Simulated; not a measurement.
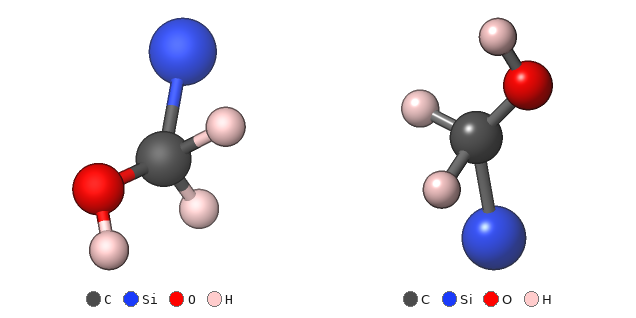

Both panels show the same species.

The species has charge +1 and is a spin singlet. Computed geometry: PBE0-D4/def2-TZVP optimisation. No frequency run is at hand to confirm it as a minimum.

Describe the molecule.

It has 6 atoms: 1 carbon, 3 hydrogen, 1 oxygen and 1 silicon (CH3OSi(+)). The point group is C1. Coordination, clear cases only: 1 O bent.

The PBE0-D4/def2-TZVP run behind this (6 atoms in its input) took 21 s of wall time on 2 threads of Arm Neoverse V2. The host was shared, so the time is rough. The program was a development build.
